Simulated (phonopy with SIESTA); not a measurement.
# Atomic motion in the optical modes of CdF₂

A single layer of CdF₂ with a hexagonal cell, 2.0 Å from its lowest to its highest nuclei. The arrows show how the atoms move in three of the vibrations at the zone centre; half a period later all arrows turn round. Modes computed with LDA in SIESTA and phonopy by finite displacements in a 1 × 1 × 1 supercell (6 × 6 × 1 k-points for the unit cell).

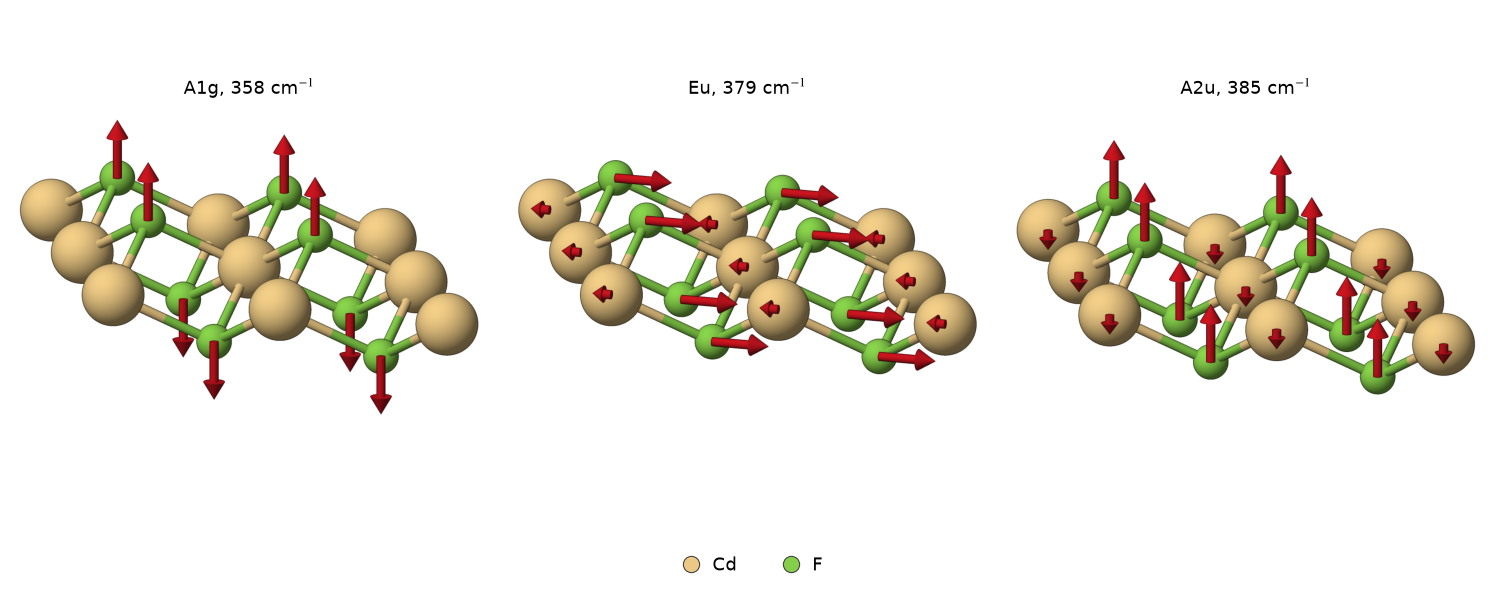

- The A1g mode at 358 cm⁻¹: only F atoms move.
- The Eu mode at 379 cm⁻¹ is twofold, so the motion can also point elsewhere; in it F has 75 % of the kinetic energy.
- The A2u mode at 385 cm⁻¹: F has 75 % of the kinetic energy.

Cost of the run (SIESTA, forces on displaced supercells, LDA, CdF2, 3 atoms, k-mesh 6×6×1, basis DZP, supercell 1×1×1): 25 s of wall time on 2 threads of Arm Neoverse V2, shared host.
